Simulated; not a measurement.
# Amorphous 68HfO₂-32Y₂O₃ (mol %): density of states by PBEsol, PBE, r²SCAN and HSE06

Amorphous 68HfO₂-32Y₂O₃ (mol %). The cell has 91 atoms. It was melted and quenched with a classical force field, with Zr and Er in place of Hf and Y, then relaxed with PBE. The same atoms were then run with PBEsol, PBE, r²SCAN and HSE06, each at the Γ point alone. Each curve has its zero at its own highest filled level.

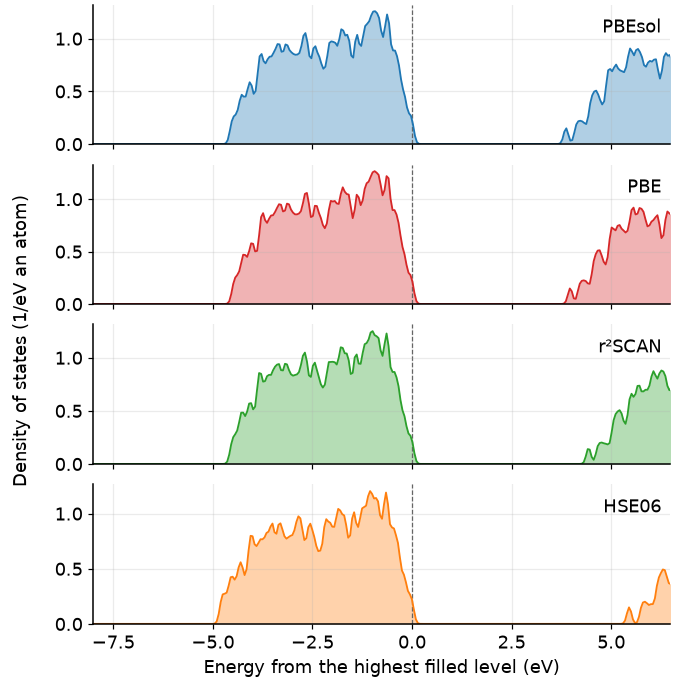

| functional | gap (eV) |
| --- | --- |
| PBEsol | 3.86 |
| PBE | 3.97 |
| r²SCAN | 4.43 |
| HSE06 | 5.45 |

From PBEsol to HSE06 the gap grows by 1.59 eV, from 3.86 to 5.45 eV. Spin–orbit coupling is left out.

Unless a measurement is named, the values are calculated.

Measured cost of the runs behind these results (SCF and DOS, Y16Hf17O58, 91 atoms, k-mesh 1×1×1), all on 4 threads of Intel Xeon at 2.80GHz (Skylake/Cascade Lake), shared host:

| level | cutoff | wall time |
| --- | --- | --- |
| PBE | 420 eV | 31 s |
| HSE06 | 420 eV | 9 min |
| r2SCAN | 500 eV | 59 s |
| PBEsol | 420 eV | 26 s |
